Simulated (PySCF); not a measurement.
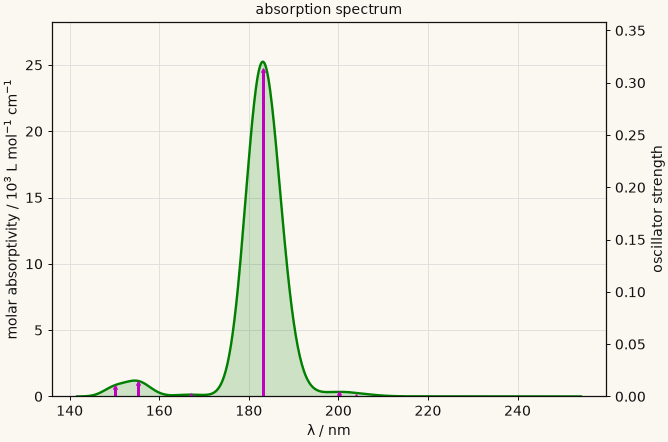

Computed absorption of C₄H₉B, SMILES CBC1CC1. Vertical TDDFT excitations, PBE0/def2-SVPD (IEF-PCM dichloromethane) in PySCF, at a PBE0-D3(BJ)/def2-SVP geometry (no frequency check). The lowest 6 singlet states are shown; each is broadened by a Gaussian of 1/e half-width 0.20 eV. Sticks give oscillator strengths (right axis).

**Does any vertical transition fall in the visible?**

No singlet lies below 3.1 eV (beyond 400 nm), so at this level no vertical transition falls in the visible.

**Where is the maximum of the broadened curve, and how high is it?**

At about 6.8 eV (183 nm), with ε near 25000 L mol⁻¹ cm⁻¹.

**Where is the lowest singlet, and is it bright?**

S1 lies at 6.08 eV (204 nm) with f = 0.001, mainly HOMO → LUMO (94 %); it is dark or nearly so.

Known limits of this run: states above the negative HOMO energy depend on the basis; one conformer of a flexible molecule; core orbitals are frozen in the response.

Timing: the TDDFT PBE0/def2-SVPD run behind this (14 atoms in its input) took 13 s (wall time) on one thread of Arm Neoverse V2, with a peak memory of 0.85 GiB. The host was shared with other jobs, which can slow a run.
